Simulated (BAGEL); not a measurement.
**GaH2Br (SMILES [H][Ga]([H])[Br]) at NEVPT2(12,10)/6-31G(d) (density fitting with cc-pvqz-jkfit, spherical functions)**

What is the vertical ionisation energy of GaH2Br at NEVPT2(12,10)/6-31G* (density fitting with cc-pvqz-jkfit, spherical functions)? 

The results are computed with BAGEL 1.2.2.

3 further runs of the same task are left out: 3 set aside as unsound or not needed.

## (1) Starting point

GaH2Br: 4 atoms, total charge 0, spin state singlet. As SMILES, `[H][Ga]([H])[Br]`. Geometry: a GFN2-xTB relaxation, a rough one for these elements and not checked as a minimum.

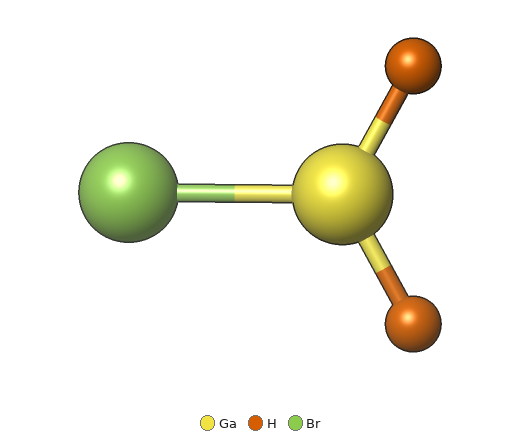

The structure, seen from a chosen angle (gallium yellow, hydrogen orange, bromine green).

## (2) The energy at NEVPT2(12,10)/6-31G(d) (density fitting with cc-pvqz-jkfit, spherical functions)

Contents of job.json:

```json
{ "bagel": [

{
  "title": "molecule",
  "basis": "6-31gs.json",
  "df_basis": "cc-pvqz-jkfit",
  "angstrom": true,
  "geometry": [
    { "atom": "Ga", "xyz": [    0.098300,    0.164400,   -0.001080 ] },
    { "atom": "H", "xyz": [    1.652210,    0.107640,    0.012180 ] },
    { "atom": "H", "xyz": [   -0.686390,    1.506690,   -0.020070 ] },
    { "atom": "Br", "xyz": [   -1.064120,   -1.778730,    0.008970 ] }
  ]
},
{ "title": "hf" },
{ "title": "casscf", "nstate": 1, "nact": 10, "nclosed": 28, "maxiter": 200, "natocc": true },
{ "title": "nevpt2", "nstate": 1, "nact": 10, "nclosed": 28, "maxiter": 200, "natocc": true, "ncore": 18 }

]}
```

The basis set 6-31G* is read from a file made from the Basis Set Exchange's data (not shown).

Run with:

```console
$ BAGEL_NUM_THREADS=1 BAGEL job.json > job.out
```

Standard output:

```text
* using 1 threads per process

  ===============================================================
  ===============================================================

  *** Geometry ***

  { "atom" : "Ga", "xyz" : [      0.185760,      0.310671,     -0.002041 ] },
  { "atom" : "H", "xyz" : [      3.122224,      0.203410,      0.023017 ] },
  { "atom" : "H", "xyz" : [     -1.297089,      2.847231,     -0.037927 ] },
  { "atom" : "Br", "xyz" : [     -2.010895,     -3.361313,      0.016951 ] },

  Number of auxiliary basis functions:      538

  Since a DF basis is specified, we compute 2- and 3-index integrals:
    o Being stored without compression. Storage requirement is 0.020 GB

  Number of basis functions:       68
  Number of electrons      :       68

    * METHOD: MOLECULE                             0.32

  *** RHF ***

  === Nuclear Repulsion ===
   286.0632300824

      * DIIS with orbital gradients will be used.

  === RHF iteration (6-31gs.json) ===
      0      -4496.21932883          0.00945477           0.09
      1      -4496.26264507          0.00593545           0.08
      2      -4496.27246262          0.00082464           0.09
      3      -4496.27301789          0.00028941           0.09
      4      -4496.27307075          0.00007607           0.08
      5      -4496.27307307          0.00001615           0.08
      6      -4496.27307332          0.00000591           0.08
      7      -4496.27307337          0.00000113           0.08
      8      -4496.27307337          0.00000036           0.08
      9      -4496.27307337          0.00000016           0.08
     10      -4496.27307337          0.00000004           0.08
     11      -4496.27307337          0.00000001           0.08
     12      -4496.27307337          0.00000000           0.08
    * SCF iteration converged.

    * Permanent dipole moment:
           (   -0.376426,    -0.629448,     0.003707) a.u.

    * METHOD: HF                                   1.34

  ---------------------------
      CASSCF calculation
  ---------------------------

    * nstate   :      1
    * nclosed  :     28
    * nact     :     10
    * nvirt    :     30
  === CASSCF iteration (6-31gs.json) ===

    * Using the second-order algorithm

      0  0     -4496.27708741     4.11e-04      0.76

      1  0     -4496.29945506     1.64e-03      1.14

      2  0     -4496.31975587     6.46e-04      1.19

      3  0     -4496.32747573     4.25e-04      1.24

      4  0     -4496.32978691     4.13e-04      1.15

      5  0     -4496.33026756     2.37e-04      1.19

      6  0     -4496.33035912     1.10e-04      1.16

      7  0     -4496.33038025     4.93e-05      1.17

      8  0     -4496.33038679     2.34e-05      1.16

      9  0     -4496.33038929     1.24e-05      1.18

     10  0     -4496.33039034     7.25e-06      1.16

     11  0     -4496.33039080     4.53e-06      1.18

     12  0     -4496.33039100     2.93e-06      1.17

     13  0     -4496.33039109     1.93e-06      1.17

     14  0     -4496.33039113     1.28e-06      1.16

     15  0     -4496.33039115     8.47e-07      1.19

     16  0     -4496.33039115     5.63e-07      1.15

     17  0     -4496.33039116     3.74e-07      1.16

     18  0     -4496.33039116     2.49e-07      1.16

     19  0     -4496.33039116     1.66e-07      1.17

     20  0     -4496.33039116     1.10e-07      1.16

     21  0     -4496.33039116     7.35e-08      1.16

     22  0     -4496.33039116     4.89e-08      1.15

     23  0     -4496.33039116     3.25e-08      1.11

     24  0     -4496.33039116     2.17e-08      1.14

     25  0     -4496.33039116     1.44e-08      1.15

     26  0     -4496.33039116     9.60e-09      1.13

    * Second-order optimization converged. *

     guess   0:   closed 111111....           open ..........

  === FCI iteration ===

      0  0     -4496.27235461     1.38e-03      0.05
      1  0     -4496.32723818     3.98e-04      0.05
      2  0     -4496.33024967     9.24e-05      0.05
      3  0     -4496.33038059     2.36e-05      0.05
      4  0     -4496.33039026     6.73e-06      0.05
      5  0     -4496.33039109     2.10e-06      0.05
      6  0     -4496.33039116     5.10e-07      0.05
      7  0     -4496.33039116     1.16e-07      0.05
      8  0     -4496.33039116     3.28e-08      0.05
      9  0     -4496.33039116     1.04e-08      0.05
     10  0     -4496.33039116     2.49e-09      0.05
     11  0     -4496.33039116     6.53e-10      0.05
     12  0     -4496.33039116     1.49e-10      0.05
     13  0 *   -4496.33039116     3.77e-11      0.05

     * ci vector, state   0, <S^2> = 0.0000
       222222....    -0.9793858119
       22222.2...     0.0753760805

    * METHOD: CASSCF                              31.93

    * freezing 18 orbitals

  === DF-NEVPT2 calculation ===

    * 3-index integral transformation done
    * assembly done

      NEVPT2 correlation energy:   -0.4248768746      0.17

          (+0)     -0.2835527191
          (+0)'    -0.0070031254
          (+1)     -0.0201158720
          (+1)'    -0.0004413249
          (+2)     -0.0008269565
          (-1)     -0.0115880785
          (-1)'    -0.0375299168
          (-2)     -0.0638188816

      NEVPT2 total energy:       -4496.7552680340

    * METHOD: NEVPT2                             137.59

  ===============================================================
```

Run time: 2.9 min. Hardware: 1 thread of Intel Xeon Platinum 8488C (Sapphire Rapids), shared host; peak memory 4.3 GiB.

## (3) The doublet cation at the same level

Contents of input.json:

```json
{ "bagel" : [

{
  "title" : "molecule",
  "basis" : "6-31gs.json",
  "df_basis" : "cc-pvqz-jkfit",
  "angstrom" : true,
  "geometry" : [
    { "atom" : "Ga", "xyz" : [    0.098300,    0.164400,   -0.001080 ] },
    { "atom" : "H", "xyz" : [    1.652210,    0.107640,    0.012180 ] },
    { "atom" : "H", "xyz" : [   -0.686390,    1.506690,   -0.020070 ] },
    { "atom" : "Br", "xyz" : [   -1.064120,   -1.778730,    0.008970 ] }
  ]
},
{ "title" : "hf", "charge" : 2 },
{ "title" : "casscf", "nstate" : 1, "nact" : 10, "nclosed" : 28, "charge" : 1, "nspin" : 1, "maxiter" : 200, "natocc" : true },
{
  "title" : "nevpt2",
  "nstate" : 1,
  "nact" : 10,
  "nclosed" : 28,
  "charge" : 1,
  "nspin" : 1,
  "maxiter" : 200,
  "natocc" : true,
  "ncore" : 18
}

]}
```

The basis set 6-31G* is read from a file made from the Basis Set Exchange's data (not shown).

Run with:

```console
$ BAGEL_NUM_THREADS=1 BAGEL input.json > input.out
```

Standard output:

```text
* using 1 threads per process

  ===============================================================
  ===============================================================

  *** Geometry ***

  { "atom" : "Ga", "xyz" : [      0.185760,      0.310671,     -0.002041 ] },
  { "atom" : "H", "xyz" : [      3.122224,      0.203410,      0.023017 ] },
  { "atom" : "H", "xyz" : [     -1.297089,      2.847231,     -0.037927 ] },
  { "atom" : "Br", "xyz" : [     -2.010895,     -3.361313,      0.016951 ] },

  Number of auxiliary basis functions:      538

  Since a DF basis is specified, we compute 2- and 3-index integrals:
    o Being stored without compression. Storage requirement is 0.020 GB

  Number of basis functions:       68
  Number of electrons      :       68

    * METHOD: MOLECULE                             0.31

  *** RHF ***

  === Nuclear Repulsion ===
   286.0632300824

      * DIIS with orbital gradients will be used.

  === RHF iteration (6-31gs.json) ===
      0      -4494.95096261          0.01690356           0.08
      1      -4494.91730866          0.02305092           0.08
      2      -4495.20292107          0.00284694           0.08
      3      -4495.21043087          0.00161840           0.08
      4      -4495.21340438          0.00074042           0.08
      5      -4495.21446954          0.00035999           0.08
      6      -4495.21473117          0.00011512           0.08
      7      -4495.21475396          0.00002313           0.08
      8      -4495.21475489          0.00000677           0.08
      9      -4495.21475493          0.00000216           0.08
     10      -4495.21475493          0.00000055           0.08
     11      -4495.21475493          0.00000013           0.08
     12      -4495.21475493          0.00000004           0.08
     13      -4495.21475493          0.00000002           0.08
     14      -4495.21475493          0.00000001           0.08
    * SCF iteration converged.

    * Permanent dipole moment:
           (   -0.543821,    -0.908798,     0.004762) a.u.

    * METHOD: HF                                   1.38

  ---------------------------
      CASSCF calculation
  ---------------------------

    * nstate   :      1
    * nclosed  :     28
    * nact     :     10
    * nvirt    :     30
  === CASSCF iteration (6-31gs.json) ===

    * Using the second-order algorithm

      0  0     -4495.89565957     8.11e-03      1.18

      1  0     -4495.91489639     8.42e-04      1.47

      2  0     -4495.93866830     4.70e-03     12.49

      3  0     -4495.95023658     6.68e-04      1.61

      4  0     -4495.95557613     3.95e-04      1.12

      5  0     -4495.95739723     4.23e-04      1.58

      6  0     -4495.95885537     3.98e-04      1.54

      7  0     -4495.96108563     4.67e-04      1.61

      8  0     -4495.96466482     5.57e-04      1.61

      9  0     -4495.96807766     3.46e-04      1.62

     10  0     -4495.96888152     1.26e-04      1.60

     11  0     -4495.96897601     5.10e-05      1.57

     12  0     -4495.96899402     2.55e-05      1.59

     13  0     -4495.96900020     1.51e-05      1.58

     14  0     -4495.96900310     1.01e-05      1.59

     15  0     -4495.96900464     7.13e-06      1.59

     16  0     -4495.96900550     5.20e-06      1.58

     17  0     -4495.96900599     3.86e-06      1.16

     18  0     -4495.96900628     2.89e-06      1.57

     19  0     -4495.96900644     2.18e-06      1.58

     20  0     -4495.96900654     1.66e-06      1.55

     21  0     -4495.96900660     1.26e-06      1.54

     22  0     -4495.96900663     9.64e-07      1.54

     23  0     -4495.96900665     7.38e-07      1.55

     24  0     -4495.96900666     5.66e-07      1.54

     25  0     -4495.96900667     4.35e-07      1.53

     26  0     -4495.96900667     3.34e-07      1.54

     27  0     -4495.96900668     2.57e-07      1.54

     28  0     -4495.96900668     1.98e-07      1.53

     29  0     -4495.96900668     1.53e-07      1.55

     30  0     -4495.96900668     1.18e-07      1.54

     31  0     -4495.96900668     9.14e-08      1.54

     32  0     -4495.96900668     7.08e-08      1.56

     33  0     -4495.96900668     5.50e-08      1.55

     34  0     -4495.96900668     4.28e-08      1.21

     35  0     -4495.96900668     3.34e-08      1.55

     36  0     -4495.96900668     2.61e-08      1.13

     37  0     -4495.96900668     2.06e-08      1.52

     38  0     -4495.96900668     1.63e-08      1.10

     39  0     -4495.96900668     1.30e-08      1.51

     40  0     -4495.96900668     1.05e-08      1.08

     41  0     -4495.96900668     8.53e-09      1.48

    * Second-order optimization converged. *

     guess   0:   closed 11111.....           open .....1....

  === FCI iteration ===

      0  0     -4495.90600560     1.37e-03      0.05
      1  0     -4495.96543872     3.76e-04      0.06
      2  0     -4495.96864400     1.09e-04      0.06
      3  0     -4495.96894630     3.78e-05      0.06
      4  0     -4495.96899278     1.62e-05      0.06
      5  0     -4495.96900274     9.13e-06      0.06
      6  0     -4495.96900579     4.76e-06      0.06
      7  0     -4495.96900652     1.98e-06      0.06
      8  0     -4495.96900663     8.07e-07      0.06
      9  0     -4495.96900666     5.86e-07      0.06
     10  0     -4495.96900668     2.96e-07      0.06
     11  0     -4495.96900668     9.72e-08      0.06
     12  0     -4495.96900668     2.60e-08      0.06
     13  0     -4495.96900668     7.44e-09      0.06
     14  0     -4495.96900668     2.22e-09      0.06
     15  0     -4495.96900668     6.56e-10      0.06
     16  0     -4495.96900668     1.90e-10      0.06
     17  0 *   -4495.96900668     5.85e-11      0.06

     * ci vector, state   0, <S^2> = 0.7500
       22222a....     0.9783764030
       2222.a2...     0.0952109385

    * METHOD: CASSCF                              74.74

    * freezing 18 orbitals

  === DF-NEVPT2 calculation ===

    * 3-index integral transformation done
    * assembly done

      NEVPT2 correlation energy:   -0.4057654201      0.17

          (+0)     -0.2670301715
          (+0)'    -0.0070073610
          (+1)     -0.0331962690
          (+1)'    -0.0005498996
          (+2)     -0.0024486138
          (-1)     -0.0148863015
          (-1)'    -0.0385167624
          (-2)     -0.0421300415

      NEVPT2 total energy:       -4496.3747721002

    * METHOD: NEVPT2                             148.97

  ===============================================================
```

Run time: 3.8 min. Hardware: 1 thread of Intel Xeon Platinum 8488C (Sapphire Rapids), shared host; peak memory 4.6 GiB.

## (4) Summary of results

At NEVPT2(12,10)/6-31G* (density fitting with cc-pvqz-jkfit, spherical functions), 18 core orbitals frozen:

| quantity | value |
| --- | --- |
| singlet GaH2Br: total energy | -4496.75527 Eh |
| doublet cation: total energy | -4496.37477 Eh |
| vertical ionisation energy (to the doublet cation) | 10.354 eV |

**Reading.** The vertical ionisation energy comes to 10.35 eV (999 kJ/mol).
